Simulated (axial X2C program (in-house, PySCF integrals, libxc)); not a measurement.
Run report: FrNa, relativistic diatomic calculation

FrNa, single determinant with M_S = 0 and |Λ| = 0. Computed at this level: PBE0, spin-free X2C-1e, Fr dyall-cv3z, Na dyall-cv3z (cores contracted) (axial X2C program (in-house, PySCF integrals, libxc)).

### The input
```
{"zs": [87, 11], "q": 0, "bas": ["dyall-cv3z", "dyall-cv3z"], "levels": ["PBE0", "HF", "r2SCAN"], "cc": true, "r0": 3.78, "thr": -1.0, "nmax": 90, "npts": 10, "nst": 2, "ntry": 6}
```

The line is the task of a batch: nuclear charges, charge, bases, the levels to run, a first guess of the distance and further settings. This report covers PBE0 without spin-orbit coupling. The log is that of the reference distance 3.879 Å, started from orbitals converged before.

Hardware: 1 thread of Arm Neoverse V1, 24 GiB of memory available, shared host.

Launched within a batch (the task file carries these settings):
```bash
python <driver script> task.json out
```

### Log
```
spin-free X2C-1e  PBE0
basis functions 253  fitting functions 1250  grid points 5090
iter        total energy     max residual
   1     -24427.729475019     3.76e-05
   2     -24427.729475032     2.75e-05
   3     -24427.729475037     3.14e-06
converged
one-electron -33544.40947372  Coulomb 9439.15037730  exact exchange -111.54261041  xc functional -341.48270268  nuclear repulsion 130.55493448
```

### The points of the curve

| R (Å) | E (hartree) | dipole (D; origin at the first atom, positive when the second is positive) | highest filled (eV) | lowest empty (eV) |
| --- | --- | --- | --- | --- |
| 3.375 | −24427.724979 | −3.36 | −3.17 | −1.13 |
| 3.530 | −24427.727454 | −3.50 | −3.14 | −1.15 |
| 3.646 | −24427.728620 | −3.60 | −3.11 | −1.18 |
| 3.763 | −24427.729263 | −3.71 | −3.09 | −1.20 |
| 3.879 | −24427.729475 | −3.82 | −3.07 | −1.23 |
| 4.015 | −24427.729294 | −3.95 | −3.04 | −1.26 |
| 4.151 | −24427.728699 | −4.09 | −3.01 | −1.30 |
| 4.325 | −24427.727501 | −4.26 | −2.98 | −1.35 |
| 4.538 | −24427.725547 | −4.46 | −2.94 | −1.41 |
| 4.849 | −24427.722128 | −4.74 | −2.90 | −1.49 |

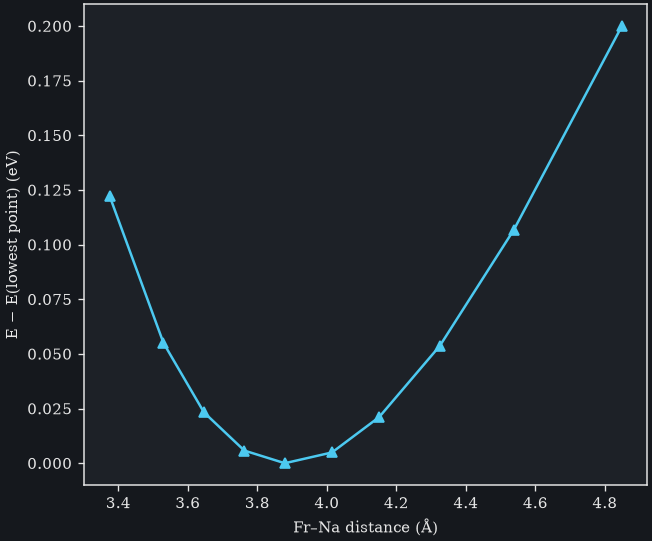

Energy at 10 bond lengths, for one set of occupations held fixed; the line joins the points. A polynomial of degree 6 through 9 points gives rₑ = 3.888 Å, ωₑ = 95.53 cm⁻¹, ωₑxₑ = 0.070 cm⁻¹ and Bₑ = 0.05350 cm⁻¹. The minimum lies 0.55 eV below Fr + Na, each computed as one determinant at the same level.

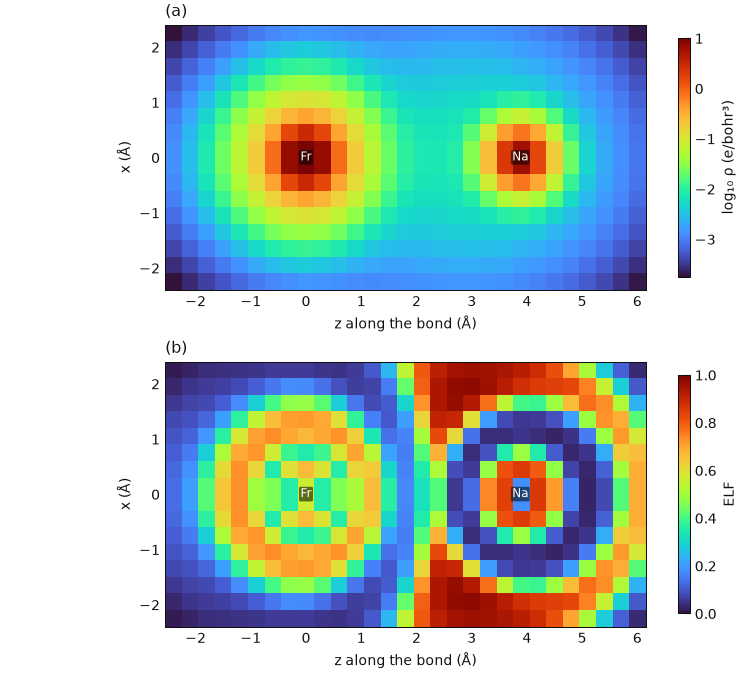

(a) electron density on a logarithmic scale; (b) electron localisation function, in a plane that holds the axis, at 3.88 Å, on points 0.3 Å apart (one half computed, the other mirrored); the structure near the nuclei is finer than these points.

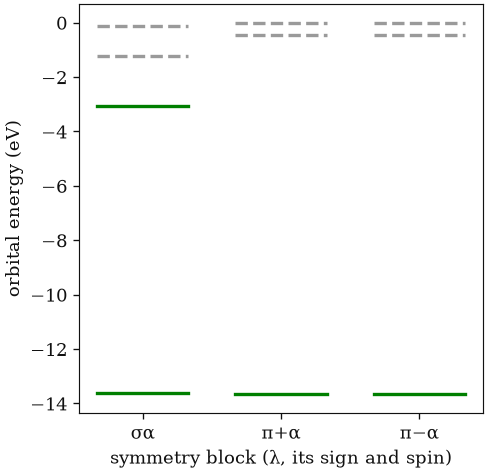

Orbital energies near the frontier at 3.88 Å, filled (solid) and empty (dashed); a label such as π−α means λ = −1 and α spin, and the β levels equal the α ones. The highest filled orbital (σα; 51 % Na s, 38 % Fr s) lies at −3.07 eV, the lowest empty one (σα; 33 % Fr s, 29 % Fr p) at −1.23 eV.

### Summary

- outcome: converged
- bond length rₑ: 3.888 Å
- ωₑ: 95.53 cm⁻¹
- energy at the minimum: −24427.72948 hartree
- depth below the fragments: 0.55 eV
- wall time: 5.6 s
- peak memory: 0.76 GiB
